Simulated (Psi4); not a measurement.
## Property calculation, with input and output: C₄H₁₄AuClP₂

C₄H₁₄AuClP₂, SMILES C[PH](C)->[Au]([Cl])<-[PH](C)C, set up with PKZB/def2-TZVP, RKS (Psi4 1.11).

The geometry comes from this level: GFN2-xTB.

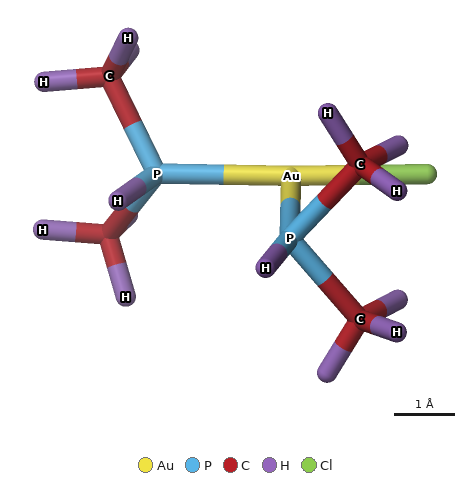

The structure (stick view, seen at a tilt). Sticks mark near contacts. Bond lengths as drawn: Au–Cl 2.28 Å, Au–P 2.25 to 2.85 Å, C–H 1.09 Å, C–P 1.82 to 1.83 Å and H–P 1.38 to 1.41 Å.

## The input (calc.py)
```python
import psi4

psi4.set_memory(3300000000)
psi4.set_num_threads(1)
psi4.core.set_output_file('psi4.out', False)

with open('c4h14auclp2.xyz') as f:
    atoms = ''.join(f.readlines()[2:])
geom = psi4.geometry('0 1\n' + atoms + 'no_reorient\nno_com')

psi4.set_options(dict(basis='def2-TZVP', reference='rks', scf_type='direct', basis_set='cc-pvdz'))

e_tot, wfn = psi4.energy("pkzb", molecule=geom, return_wfn=True)
psi4.oeprop(wfn, "MAYER_INDICES", "NO_OCCUPATIONS", "MULLIKEN_CHARGES")
print(f'pkzb energy: {e_tot:.10f} Eh')
```

## File c4h14auclp2.xyz
```
22
C4H14AuClP2
Au     0.124600     0.013160    -1.372840
P      1.851530     0.004650     0.076960
C      2.970500    -1.430900     0.021010
C      2.987360     1.427330     0.025970
H      1.513970     0.004020     1.418780
H      2.389690    -2.335410     0.198900
H      3.760780    -1.342710     0.766880
H      3.408150    -1.487360    -0.976700
H      3.424690     1.483060    -0.971820
H      2.417330     2.337690     0.208350
H      3.777120     1.326550     0.770800
P     -1.753940    -0.000710     0.776820
C     -2.744280     1.392620     0.111020
C     -2.732980    -1.395480     0.097210
H     -2.350200    -0.009460     2.049630
H     -2.372380     2.333040     0.515380
H     -3.795700     1.266420     0.366370
H     -2.625450     1.392860    -0.972340
H     -2.614420    -1.383670    -0.986130
H     -2.353280    -2.336870     0.491980
H     -3.785330    -1.280530     0.353930
Cl    -1.497770     0.021710    -2.970140
```

Machine: 1 thread of Intel Xeon (Granite Rapids), 64 GiB of memory available, shared host.

Launched with:
```bash
python calc.py
```

## The program's output
```
Error: option BASIS_SET is not contained in the list of available options.

Did you mean?
```

## Standard output
```
Error: option BASIS_SET is not contained in the list of available options.

Did you mean?

Traceback (most recent call last):
  [frames left out]
```

## What the run reported

| quantity | value |
| --- | --- |
| outcome | refused by the program |

Some settings of this run were drawn to be unusual or wrong (basis_set set to cc-pvdz). The program refused the input: “option BASIS_SET is not contained in the list of available options.”

Run time: the Psi4 run behind this (22 atoms in its input) lasted 0.81 s of wall time on one thread of Intel Xeon 6975P-C (Granite Rapids). The machine was shared, so the time is rough.
